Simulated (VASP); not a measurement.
# States at the surface and inside: Nb(110)

A slab of 7 layers with Nb(110) faces, relaxed. An r²SCAN calculation by VASP (a plane-wave cutoff of 320 eV and 13 × 13 × 1 k-points). The curves give the density of states an atom of a layer. Energies come in steps of 0.2 eV.

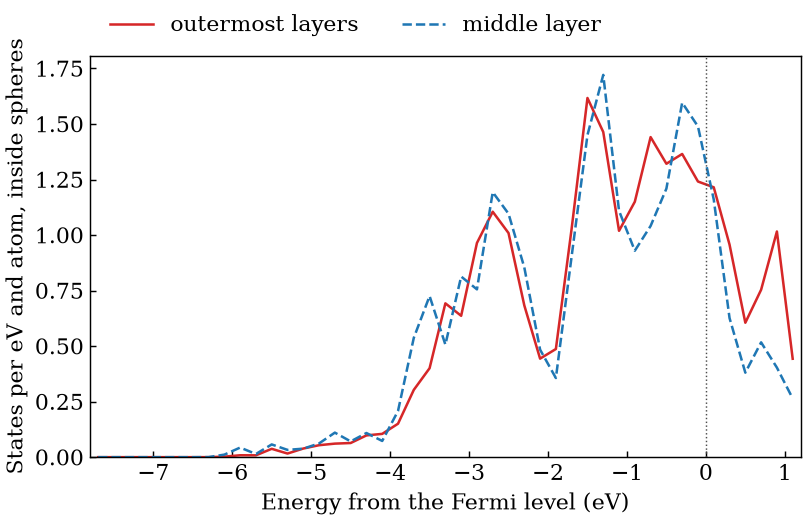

On average between 0 and 1 eV the outermost layers have 0.91 states per eV and atom, the middle layer 0.62.

The run (VASP, SCF, r2SCAN, Nb, 7 atoms, k-mesh 13×13×1, cutoff 320 eV) took 4.6 min on 4 MPI ranks of AMD EPYC 9R45 (Zen 5), shared host.
